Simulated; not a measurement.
# Hg3W: one candidate of a structure search, part 2 of 2

Where does this trial cell of Hg3W go when cell and atoms are let free?

DFT PBE, scalar-relativistic, plane waves, PAW. Earlier steps stand in the parts before.

### Step 4. Full relaxation

The end of the coarse run is made exact in the group found at a tolerance of 0.06 Å and reduced to its primitive cell.

The input, input.yaml:

```yaml
crystal:
  lattice:
    - [-2.8784294894, 2.8784294894, 2.8784294894]
    - [2.8784294894, -2.8784294894, 2.8784294894]
    - [2.8784294894, 2.8784294894, -2.8784294894]
  atoms:
    - { symbol: Hg, position: [0.0, 0.5, 0.5] }
    - { symbol: Hg, position: [0.5, 0.0, 0.5] }
    - { symbol: Hg, position: [0.5, 0.5, 0.0] }
    - { symbol: W, position: [0.0, 0.0, 0.0] }
basis:
  ecutwfc: 420
kpoints:
  mp_grid: { grid: [12, 12, 12] }
hamiltonian:
  xc: pbe
scf:
  occupations: { method: gaussian, width: 0.1 }
output:
  forces: true
  stress: true
  eigenvalues: true
  write_density: true
  write_potential: true
  elf: true
  volumetric_format: npy
relax:
  adjacent_minimum: "off"
  f_tol: 0.01
  max_steps: 80
  cell: { stress_tol: 0.05 }
```

On the command line:

```console
> dft run input.yaml --threads 1 --pin off --max-ram 2560MiB --backend cpu --events-out ev --progress --plain --runs-dir out
```

Output:

```text
Warning: RAYON_NUM_THREADS=1 ignored (pool sized by the plan → 1); use --threads N
Engine: dft, x86_64-unknown-linux-gnu
Pseudopotentials: kind: paw
Pseudopotential: Hg, paw, valence charge 20, recommended cutoff 420 eV (normal), Hg.paw
Pseudopotential: W, paw, valence charge 14, recommended cutoff 420 eV (normal), W.paw
Functional definition: PBE
  parameter kappa = 0.804
  parameter beta = 0.06672455060314922
  exchange = pbe_x(kappa = kappa, mu = beta*pi^2/3)
  correlation = pbe_c(beta = beta)
Crystal: 4 atoms, lattice volume = 95.395 Å³
Basis set: ecut = 420 eV, 1865 PW (Γ), exchange–correlation on 72×72×72 points (8 copies of the dense FFT grid, shifted against one another)
Bands: 45, of which v1, the nominal top of the filled ones, is band 37 counted from 1 (36 counted from 0)
Symmetry: 48 space group operations
Space group: Im-3m (ITA 229), of the structure as read, at distance tolerance 4.6e-5 Å
k-points: 72 of 1728
Non-local potential: Hg, projectors of the file, l = 0: 3, l = 1: 2, l = 2: 2, l = 3: 1
Non-local potential: W, projectors of the file, l = 0: 3, l = 1: 2, l = 2: 2, l = 3: 1
PAW form: soft (Blöchl's): semilocal exchange-correlation on the pseudo side does not see the compensation charge
PAW one-centre angular grid: Hg, 590 points (default); XC on 64 Gauss nodes
PAW one-centre angular grid: W, 590 points (default); XC on 64 Gauss nodes
Initial density: superposition of atomic densities (neutral atoms: chi_scale 0, normalization atom), corrected by the library's trained network
Initial wavefunctions: pseudopotential atomic-orbital guess
Functional: x = pbe(κ = 0.804, μ = 0.2195149727645171), c = pbe(β = 0.06672455060314922)
SCF iter   1: F=—  HF=-51819.928097 eV  |F-HF|=—  |Δ(HF+E_count)|=         —  Δρ=2.98e-3  dr2=2.05e-2  ethr=1.77e-3  ⟨swp⟩=6.1  Hψ=11222  notcnv=0  defer=13
preconditioner: auto → Kerker (q_TF=auto, 2.615 Å⁻¹)  [metal: Δε(μ)=0.004 eV  Ē_g=9.049 eV  σ=0.100 eV  W_gap=0.02  n_scr=18 (ndim 8)  ℏωp=24.6 eV  f_vac=0.000  D(μ)=6.99/eV (n_scr^D=78)]
SCF iter   2: F=—  HF=-51819.929247 eV  |F-HF|=—  |Δ(HF+E_count)|=   1.15e-3  Δρ=1.90e-3  dr2=8.56e-3  ethr=2.78e-5  ⟨swp⟩=1.7  Hψ=4060  notcnv=0  defer=16
SCF iter   3: F=—  HF=-51819.928462 eV  |F-HF|=—  |Δ(HF+E_count)|=   7.85e-4  Δρ=3.70e-4  dr2=1.33e-4  ethr=1.16e-5  ⟨swp⟩=2.0  Hψ=3369  notcnv=0  defer=16
SCF iter   4: F=—  HF=-51819.928473 eV  |F-HF|=—  |Δ(HF+E_count)|=   1.11e-5  Δρ=1.54e-4  dr2=2.69e-5  ethr=1.80e-7  ⟨swp⟩=2.1  Hψ=4344  notcnv=0  defer=16
SCF iter   5: F=—  HF=-51819.928485 eV  |F-HF|=—  |Δ(HF+E_count)|=   1.22e-5  Δρ=5.16e-5  dr2=3.75e-6  ethr=3.64e-8  ⟨swp⟩=1.4  Hψ=3456  notcnv=0  defer=16
SCF iter   6: F=—  HF=-51819.928486 eV  |F-HF|=—  |Δ(HF+E_count)|=   9.92e-7  Δρ=1.04e-5  dr2=1.58e-7  ethr=5.07e-9  ⟨swp⟩=2.2  Hψ=4211  notcnv=0  defer=16
SCF iter   7: F=-51819.928486 eV  HF=-51819.928486 eV  |F-HF|=6.04e-10  |Δ(HF+E_count)|=   6.81e-8  Δρ=2.49e-6  dr2=7.09e-9  ethr=1.35e-10  ⟨swp⟩=12.3  Hψ=20031  notcnv=0
SCF 1 converged in 7 iterations: F = -51819.928486 eV  dr2 = 7.09e-9
relax step   1: F+E_penalty+E_count = -51819.92848589 eV  Δ(F+E_penalty+E_count) = +0.000e0 eV  max|allowed force component| = 1.607e-28 eV/Å  Δτ_max = 0.0000 Å  P = -0.257 GPa  Ω = 95.395 Å³  (7 SCF iters, dr2 threshold 1.00e-7 eV, accepted)
Crystal: 4 atoms, lattice volume = 94.686 Å³
Initial density: handed on by an earlier stage of this run
Initial wavefunctions: those handed on with the density
iter 1 solved again at ethr=1.67e-6 eV; its pass at ethr=3.10e-3 eV (dr2=1.23e-3 eV) is discarded
SCF iter   1: F=—  HF=-51819.928902 eV  |F-HF|=—  |Δ(HF+E_count)|=         —  Δρ=7.57e-4  dr2=1.45e-3  ethr=1.67e-6  ⟨swp⟩=2.4  Hψ=13254  notcnv=0
preconditioner: auto → Kerker (q_TF=auto, 2.618 Å⁻¹)  [metal: Δε(μ)=0.006 eV  Ē_g=9.058 eV  σ=0.100 eV  W_gap=0.04  n_scr=18 (ndim 8)  ℏωp=24.7 eV  f_vac=0.000  D(μ)=7.37/eV (n_scr^D=78)]
SCF iter   2: F=—  HF=-51819.928741 eV  |F-HF|=—  |Δ(HF+E_count)|=   1.61e-4  Δρ=3.80e-4  dr2=4.16e-4  ethr=1.67e-6  ⟨swp⟩=1.0  Hψ=3240  notcnv=0
SCF iter   3: F=—  HF=-51819.928667 eV  |F-HF|=—  |Δ(HF+E_count)|=   7.44e-5  Δρ=6.95e-5  dr2=6.21e-6  ethr=5.62e-7  ⟨swp⟩=1.6  Hψ=3346  notcnv=0
SCF iter   4: F=—  HF=-51819.928676 eV  |F-HF|=—  |Δ(HF+E_count)|=   9.46e-6  Δρ=2.14e-5  dr2=3.63e-7  ethr=8.39e-9  ⟨swp⟩=2.4  Hψ=4966  notcnv=0
iter 5 did not close the SCF: its close was put off for the readings that it lacked (scf_convergence_deferred on its scf_iter line)
SCF iter   5: F=-51819.928676 eV  HF=-51819.928676 eV  |F-HF|=9.23e-9  |Δ(HF+E_count)|=   6.49e-8  Δρ=5.30e-6  dr2=3.59e-8  ethr=4.91e-10  ⟨swp⟩=2.0  Hψ=4776  notcnv=0
SCF iter   6: F=-51819.928676 eV  HF=-51819.928676 eV  |F-HF|=2.62e-10  |Δ(HF+E_count)|=  5.97e-10  Δρ=1.24e-6  dr2=1.90e-9  ethr=4.85e-11  ⟨swp⟩=5.9  Hψ=18711  notcnv=0
SCF 2 converged in 6 iterations: F = -51819.928676 eV  dr2 = 1.90e-9
relax step   2: F+E_penalty+E_count = -51819.92867636 eV  Δ(F+E_penalty+E_count) = -1.905e-4 eV  max|allowed force component| = 3.834e-29 eV/Å  Δτ_max = 0.0000 Å  P = +0.272 GPa  Ω = 94.686 Å³  energy of the carried Pulay correction = +2.130e-4 eV  (6 SCF iters, dr2 threshold 1.65e-7 eV, rejected (line search))
Crystal: 4 atoms, lattice volume = 95.049 Å³
iter 1 solved again at ethr=4.57e-7 eV; its pass at ethr=3.10e-3 eV (dr2=3.38e-4 eV) is discarded
SCF iter   1: F=—  HF=-51819.928937 eV  |F-HF|=—  |Δ(HF+E_count)|=         —  Δρ=3.91e-4  dr2=3.88e-4  ethr=4.57e-7  ⟨swp⟩=2.4  Hψ=13033  notcnv=0
preconditioner: auto → Kerker (q_TF=auto, 2.617 Å⁻¹)  [metal: Δε(μ)=0.000 eV  Ē_g=9.052 eV  σ=0.100 eV  W_gap=0.00  n_scr=18 (ndim 8)  ℏωp=24.7 eV  f_vac=0.000  D(μ)=7.24/eV (n_scr^D=78)]
SCF iter   2: F=—  HF=-51819.928887 eV  |F-HF|=—  |Δ(HF+E_count)|=   4.98e-5  Δρ=1.96e-4  dr2=1.12e-4  ethr=4.57e-7  ⟨swp⟩=1.0  Hψ=3240  notcnv=0
SCF iter   3: F=—  HF=-51819.928870 eV  |F-HF|=—  |Δ(HF+E_count)|=   1.63e-5  Δρ=3.56e-5  dr2=1.61e-6  ethr=1.51e-7  ⟨swp⟩=1.7  Hψ=3350  notcnv=0
SCF iter   4: F=—  HF=-51819.928871 eV  |F-HF|=—  |Δ(HF+E_count)|=   5.87e-7  Δρ=1.09e-5  dr2=9.45e-8  ethr=2.17e-9  ⟨swp⟩=2.4  Hψ=4926  notcnv=0
SCF iter   5: F=—  HF=-51819.928871 eV  |F-HF|=—  |Δ(HF+E_count)|=   1.80e-8  Δρ=2.67e-6  dr2=9.27e-9  ethr=1.28e-10  ⟨swp⟩=2.0  Hψ=4800  notcnv=0
SCF iter   6: F=—  HF=-51819.928871 eV  |F-HF|=—  |Δ(HF+E_count)|=  2.40e-10  Δρ=6.29e-7  dr2=4.82e-10  ethr=1.25e-11  ⟨swp⟩=2.1  Hψ=4682  notcnv=0
SCF iter   7: F=—  HF=-51819.928871 eV  |F-HF|=—  |Δ(HF+E_count)|=  1.46e-10  Δρ=2.23e-7  dr2=7.06e-11  ethr=1.00e-12  ⟨swp⟩=6.4  Hψ=14631  notcnv=0
SCF iter   8: F=-51819.928871 eV  HF=-51819.928871 eV  |F-HF|=0.00e0  |Δ(HF+E_count)|=  7.28e-12  Δρ=5.12e-8  dr2=3.36e-12  ethr=1.00e-12  ⟨swp⟩=5.9  Hψ=13229  notcnv=0
SCF 3 converged in 8 iterations: F = -51819.928871 eV  dr2 = 3.36e-12
relax step   3: F+E_penalty+E_count = -51819.92887096 eV  Δ(F+E_penalty+E_count) = -3.851e-4 eV  max|allowed force component| = 3.329e-29 eV/Å  Δτ_max = 0.0000 Å  P = -0.002 GPa  Ω = 95.049 Å³  energy of the carried Pulay correction = +1.038e-4 eV  (8 SCF iters, accepted)
Initial wavefunctions: pseudopotential atomic-orbital guess (no wavefunctions were taken with the density)
iter 1 solved again at ethr=6.90e-8 eV; its pass at ethr=3.10e-3 eV (dr2=5.10e-5 eV) is discarded
SCF iter   1: F=—  HF=-51819.928769 eV  |F-HF|=—  |Δ(HF+E_count)|=         —  Δρ=9.87e-6  dr2=1.65e-8  ethr=6.90e-8  ⟨swp⟩=3.0  Hψ=19340  notcnv=0
preconditioner: auto → Kerker (q_TF=auto, 2.617 Å⁻¹)  [metal: Δε(μ)=0.001 eV  Ē_g=9.046 eV  σ=0.100 eV  W_gap=0.01  n_scr=18 (ndim 8)  ℏωp=24.7 eV  f_vac=0.000  D(μ)=7.28/eV (n_scr^D=78)]
SCF iter   2: F=—  HF=-51819.928757 eV  |F-HF|=—  |Δ(HF+E_count)|=   1.16e-5  Δρ=5.14e-6  dr2=3.97e-9  ethr=2.24e-11  ⟨swp⟩=3.0  Hψ=6529  notcnv=0
SCF iter   3: F=—  HF=-51819.928757 eV  |F-HF|=—  |Δ(HF+E_count)|=   3.44e-9  Δρ=5.87e-7  dr2=1.36e-10  ethr=5.36e-12  ⟨swp⟩=2.8  Hψ=6791  notcnv=0
iter 4 did not close the SCF: its close was put off for the readings that it lacked (scf_convergence_deferred on its scf_iter line)
SCF iter   4: F=-51819.928757 eV  HF=-51819.928757 eV  |F-HF|=7.28e-12  |Δ(HF+E_count)|=  2.18e-11  Δρ=5.76e-8  dr2=1.60e-12  ethr=1.00e-12  ⟨swp⟩=1.0  Hψ=3240  notcnv=0
iter 5 did not close the SCF: its close was put off for the readings that it lacked (scf_convergence_deferred on its scf_iter line)
SCF iter   5: F=-51819.928757 eV  HF=-51819.928757 eV  |F-HF|=2.18e-11  |Δ(HF+E_count)|=    0.00e0  Δρ=1.48e-8  dr2=2.70e-13  ethr=1.00e-12  ⟨swp⟩=1.0  Hψ=3240  notcnv=0
iter 6 did not close the SCF: its close was put off for the readings that it lacked (scf_convergence_deferred on its scf_iter line)
SCF iter   6: F=-51819.928757 eV  HF=-51819.928757 eV  |F-HF|=0.00e0  |Δ(HF+E_count)|=  7.28e-12  Δρ=2.62e-9  dr2=1.28e-14  ethr=1.00e-12  ⟨swp⟩=1.0  Hψ=3240  notcnv=0
iter 7 did not close the SCF: its close was put off for the readings that it lacked (scf_convergence_deferred on its scf_iter line)
SCF iter   7: F=-51819.928757 eV  HF=-51819.928757 eV  |F-HF|=0.00e0  |Δ(HF+E_count)|=  7.28e-12  Δρ=1.12e-9  dr2=2.79e-15  ethr=1.00e-12  ⟨swp⟩=1.0  Hψ=3240  notcnv=0
SCF iter   8: F=-51819.928757 eV  HF=-51819.928757 eV  |F-HF|=1.46e-11  |Δ(HF+E_count)|=  7.28e-12  Δρ=3.07e-10  dr2=1.07e-16  ethr=1.00e-12  ⟨swp⟩=2.7  Hψ=8293  notcnv=0
SCF 4 converged in 8 iterations: F = -51819.928757 eV  dr2 = 1.07e-16
relax step   4: F+E_penalty+E_count = -51819.92875750 eV  Δ(F+E_penalty+E_count) = +1.135e-4 eV  max|allowed force component| = 3.164e-29 eV/Å  Δτ_max = 0.0000 Å  P = -0.002 GPa  Ω = 95.049 Å³  stress off target by 1.64e-3 GPa  SCF on the basis re-selected at this cell (its energy is not comparable with the rows above)  (8 SCF iters)
basis re-selected at this cell: Δ(F+E_penalty+E_count) = +1.135e-4 eV, ΔP = +0.001 GPa vs the last step (what re-selecting the basis moved, of the pressure what is left beyond the Pulay correction that the steps carried, after the strain that the cell walked since its last selection, with what the two solves' SCF thresholds leave and, on support functions, any second-order correction that the steps lacked; it is no measure of the basis error at this ecutwfc). This SCF's stress stands 1.64e-3 GPa from its target on what of the cell is left free (relax.cell.stress_tol is 5.00e-2 GPa) and its largest allowed force component is 3.16e-29 eV/Å (relax.f_tol is 1.00e-2 eV/Å): within both
SCF converged after 8 iterations
Free energy (F): -51819.928757 eV
Harris-Foulkes:  -51819.928757 eV  (|F-HF|=1.46e-11)
Internal energy: -51819.892351 eV  (E = F + TS)
E sigma→0 (E₀):  -51819.910554 eV
Entropy (-TS):   -0.036407 eV (-9.102 meV/atom)
Fermi energy:    14.482139 eV
--- Per-component energies (eV) ---
  E_band       = -1382.110631
  E_kinetic    = 2254.887700
  E_local      = -8905.108202  (includes V_loc(G=0)·N_el)
  E_nonlocal   = 217.517055
  E_hartree    = 3759.356659
  E_xc         = -925.162626
  E_vxc        = -1021.883937  (∫ρ·V_xc dr)
  E_paw        = -38393.799252  (= ΣΔE_a)
  E_vpaw       = -1446.239352  (= ΣTr[D̂ρ^β])
  E_aug_tail   = 0.002787  (compensation charges beyond the density's cutoff)
  E_ewald      = -9827.586471
  E_smearing   = -0.036407  (= −TS)
  E_closure    = -0.000000  (closes the sum)
  Σ components = -51819.928757   (vs F -51819.928757, Δ=0.00e0)
--- Forces (eV/Å), atoms counted from 1 ---
  atom   1  Hg     0.00000000    -0.00000000    -0.00000000
  atom   2  Hg     0.00000000    -0.00000000    -0.00000000
  atom   3  Hg     0.00000000    -0.00000000    -0.00000000
  atom   4  W     -0.00000000     0.00000000     0.00000000
  max |Σ_I F_I| component: 1.10e-28 eV/Å
--- Stress (GPa, compression-positive) ---
       -0.001643       0.000000       0.000000
        0.000000      -0.001643      -0.000000
        0.000000      -0.000000      -0.001643
  P = ⅓ Tr σ = -0.0016 GPa (-0.016 kbar)
--- Band table (eV; the first three rows and the last of 72) ---
  k-point 0: bands = ["-100.5318", "-100.5279", "-100.5279", "-59.8089", "-48.9924", "-48.9924", "-48.9924", "-48.9883", "-48.9883", "-48.9883", "-48.9108", "-48.9108", "-48.9108", "-24.0064", "-24.0064", "-24.0064", "5.6813", "6.1755", "6.1755", "6.5101", "6.5101", "6.5101", "6.7151", "7.5229", "7.5229", "7.9093", "7.9093", "7.9093", "8.3836", "8.3836", "8.3836", "9.4065", "13.6195", "13.6195", "14.6510", "14.6510", "14.6510", "15.9838", "15.9838", "15.9838", "16.8967", "16.8967", "16.8967", "18.5088", "18.5088"]
  k-point 1: bands = ["-100.5318", "-100.5279", "-100.5279", "-59.8089", "-48.9924", "-48.9910", "-48.9910", "-48.9883", "-48.9883", "-48.9882", "-48.9122", "-48.9122", "-48.9108", "-24.0066", "-24.0066", "-24.0064", "5.7546", "6.1911", "6.2123", "6.5303", "6.5358", "6.5452", "6.7351", "7.5209", "7.5387", "7.8937", "7.8981", "7.8988", "8.3580", "8.3703", "8.3717", "9.3354", "13.2514", "13.5073", "14.4906", "14.5331", "14.6508", "16.0659", "16.1118", "16.1573", "16.5701", "16.6330", "16.8647", "18.7858", "19.0158"]
  k-point 2: bands = ["-100.5316", "-100.5281", "-100.5279", "-59.8090", "-48.9924", "-48.9884", "-48.9883", "-48.9882", "-48.9869", "-48.9869", "-48.9163", "-48.9163", "-48.9109", "-24.0072", "-24.0071", "-24.0065", "5.9521", "6.2544", "6.3215", "6.5889", "6.6113", "6.6473", "6.7912", "7.5170", "7.5774", "7.8546", "7.8619", "7.8627", "8.2846", "8.3356", "8.3423", "9.1347", "12.4315", "13.3003", "14.1674", "14.3683", "14.6520", "15.1521", "15.6471", "16.5149", "16.7755", "17.0095", "17.0677", "19.3745", "20.0215"]
  k-point 71: bands = ["-100.5305", "-100.5305", "-100.5266", "-59.8089", "-48.9957", "-48.9957", "-48.9957", "-48.9848", "-48.9848", "-48.9848", "-48.9110", "-48.9110", "-48.9110", "-24.0070", "-24.0070", "-24.0070", "6.2280", "6.3100", "6.3100", "6.7376", "6.8345", "6.8345", "6.8345", "7.5972", "7.5972", "7.7697", "7.7697", "7.7697", "8.3755", "8.3755", "8.3755", "10.9024", "10.9024", "12.6772", "12.6772", "12.6772", "13.5637", "14.9121", "14.9121", "14.9121", "17.1497", "17.1497", "20.3681", "20.3681", "20.3681"]
--- Relaxed structure (3 steps of the walk, 2 accepted, 1 SCFs on fresh bases) ---
  F+E_penalty+E_count = -51819.92875750 eV   max|allowed force component| = 3.164e-29 eV/Å   (the final SCF, on the basis selected at the relaxed cell)
  cell:  # Å, volume = 95.0492 Å³
    - [-2.8749445295022262, 2.8749445295022262, 2.8749445295022262]
    - [2.8749445295022262, -2.8749445295022262, 2.8749445295022262]
    - [2.8749445295022262, 2.8749445295022262, -2.8749445295022262]
  atoms:
    - { symbol: Hg, position: [-7.03352607532687e-36, 0.5, 0.5] }
    - { symbol: Hg, position: [0.5, -1.5825433668741752e-35, 0.5] }
    - { symbol: Hg, position: [0.5, 0.5, 1.4067052150621416e-35] }
    - { symbol: W, position: [-2.3136981276834904e-46, -2.1476189744086758e-45, -1.8972324647004625e-45] }
```

It took 60 s on 1 thread of Intel Xeon at 2.80GHz (Skylake/Cascade Lake), shared host; peak memory 0.59 GiB.

Step by step:

```csv
step,energy from step 1 (eV/cell),largest force component (eV/Å),pressure (GPa),volume (Å³)
1,0.0000,0.0000,-0.26,95.40
2,-0.0002,0.0000,0.27,94.69
3,-0.0004,0.0000,0.00,95.05
4,-0.0003,0.0000,0.00,95.05
```

Step 1 is the start. Step 4 repeats the geometry before it on a plane-wave basis chosen anew for that cell, so its energy need not be comparable with the rows above. Step 2 was tried and not accepted.

Lengths and angles in the start's conventional setting:

|  | before | after | change |
| --- | --- | --- | --- |
| a (Å) | 5.757 | 5.750 | -0.1 % |
| b (Å) | 5.757 | 5.750 | -0.1 % |
| c (Å) | 5.757 | 5.750 | -0.1 % |
| volume (Å³/atom) | 23.85 | 23.76 | -0.4 % |
| shortest distance (Å) | 2.878 | 2.875 | -0.1 % |
| space group (0.01 Å) | Im-3m | Im-3m | same |

The run keeps the 48 symmetry operations of the start, so it could not have lowered the symmetry.

The maps below are laid out on this run's own conventional cell (a, b, c = 5.750, 5.750, 5.750 Å).

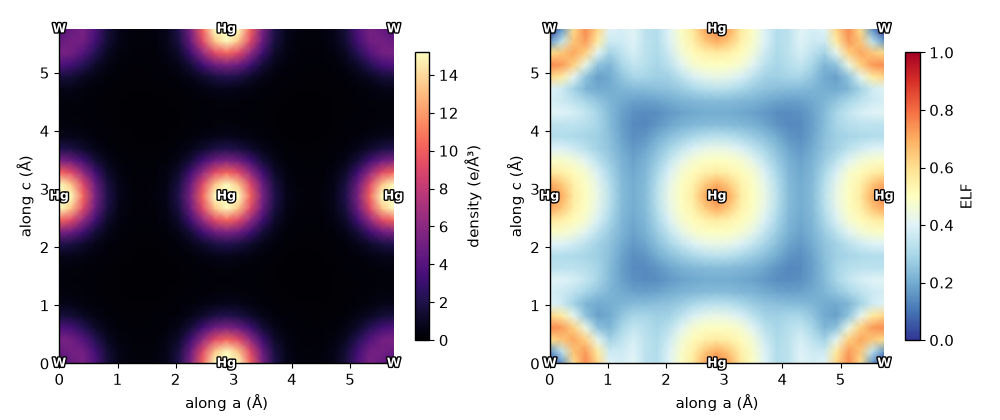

Density (left) and ELF (right) in a lattice plane of the grid's cell (edges 5.75 and 5.75 Å, at 0.000 of the third edge), which holds Hg and W. Only atoms in the plane are labelled; the density scale stops at 15.19 e/Å³. Both are smooth fields of the valence electrons: close to the nuclei they are not physical.

### Step 5. Variant: xc r2scan, dispersion d3bjatm, ecutwfc left out

The input, input.yaml:

```yaml
crystal:
  lattice:
    - [-2.8749445295, 2.8749445295, 2.8749445295]
    - [2.8749445295, -2.8749445295, 2.8749445295]
    - [2.8749445295, 2.8749445295, -2.8749445295]
  atoms:
    - { symbol: Hg, position: [0.0, 0.5, 0.5] }
    - { symbol: Hg, position: [0.5, 0.0, 0.5] }
    - { symbol: Hg, position: [0.5, 0.5, 0.0] }
    - { symbol: W, position: [0.0, 0.0, 0.0] }
kpoints:
  mp_grid: { grid: [12, 12, 12] }
hamiltonian:
  xc: r2scan
  dispersion: d3bjatm
scf:
  occupations: { method: gaussian, width: 0.1 }
output:
  forces: true
  eigenvalues: true
  stress: true
```

On the command line:

```console
> dft run input.yaml --threads 1 --pin off --max-ram 2560MiB --backend cpu --events-out ev --progress --plain --runs-dir out
```

Output, shortened:

```text
Warning: RAYON_NUM_THREADS=1 ignored (pool sized by the plan → 1); use --threads N
[...]
Pseudopotentials: kind: paw
Pseudopotential: Hg, paw, valence charge 20, recommended cutoff 500 eV (meta_gga), Hg.paw
Pseudopotential: W, paw, valence charge 14, recommended cutoff 500 eV (meta_gga), W.paw
Functional definition: r2SCAN
[...]
Crystal: 4 atoms, lattice volume = 95.049 Å³
Basis set: ecut = 500 eV, 2347 PW (Γ), exchange–correlation on 160×160×160 points (64 copies of the dense FFT grid, shifted against one another)
[...]
WARN: dispersion: an atom stands within reach of a switch of its C6 between two reference coordination numbers of its element: through that C6 alone, e_disp changes by 0.025 eV or more while the distances to its neighbours run over a stretch of 0.05 Å that contains this geometry (sites [...]
Free energy (F): -51876.022821 eV
[...]
E sigma→0 (E₀):  -51876.006621 eV
Entropy (-TS):   -0.032401 eV (-8.100 meV/atom)
Fermi energy:    14.437830 eV
[...]
--- Forces (eV/Å), atoms counted from 1 ---
  atom   1  Hg     0.00000000    -0.00000000     0.00000000
  atom   2  Hg     0.00000000     0.00000000    -0.00000000
  atom   3  Hg     0.00000000    -0.00000000    -0.00000000
  atom   4  W     -0.00000000     0.00000000     0.00000000
[...]
--- Stress (GPa, compression-positive) ---
       -3.155122       0.000000      -0.000000
       -0.000000      -3.155122      -0.000000
       -0.000000      -0.000000      -3.155122
  P = ⅓ Tr σ = -3.1551 GPa (-31.551 kbar)
--- Band table (eV; the first three rows and the last of 72) ---
[...]
```

It took 28 s on 1 thread of Intel Xeon at 2.80GHz (Skylake/Cascade Lake), shared host; peak memory 0.86 GiB.

| run | ending | energy change | pressure (GPa) | gap (eV) | force (eV/Å) | cycles | time |
| --- | --- | --- | --- | --- | --- | --- | --- |
| step 4 | converged | - | 0.0 | 0.00 | 0.00 | - | 60 s |
| variant | converged | not comparable | -3.2 | 0.00 | 0.00 | 8 | 28 s |

A change of functional puts the total energy on another scale; the pressure goes from 0.0 to -3.2 GPa. The dispersion term and cutoff changed too.

### Step 6. Outcome

What follows sums up all 2 parts. Changes of volume or cell count from the first structure of part 1.

| quantity | value |
| --- | --- |
| symmetry at the end (tolerance 0.05 Å) | space group Im-3m (No. 229) |
| conventional cell | a = 5.750 Å, b = 5.750 Å, c = 5.750 Å, α = 90.00°, β = 90.00°, γ = 90.00° |
| volume | 23.76 Å³/atom |
| energy over the elements | +1.31 eV/atom |
| gap on the mesh | none (metal) |

In words: The space group Im-3m (No. 229) is kept, and the volume per atom shrinks by 12.5 % from the first guess. With a positive formation energy it can't be a ground state. No finished test with a distortion of lower symmetry is shown, so the end may be a saddle point. Spin-orbit coupling is left out for Hg, W.
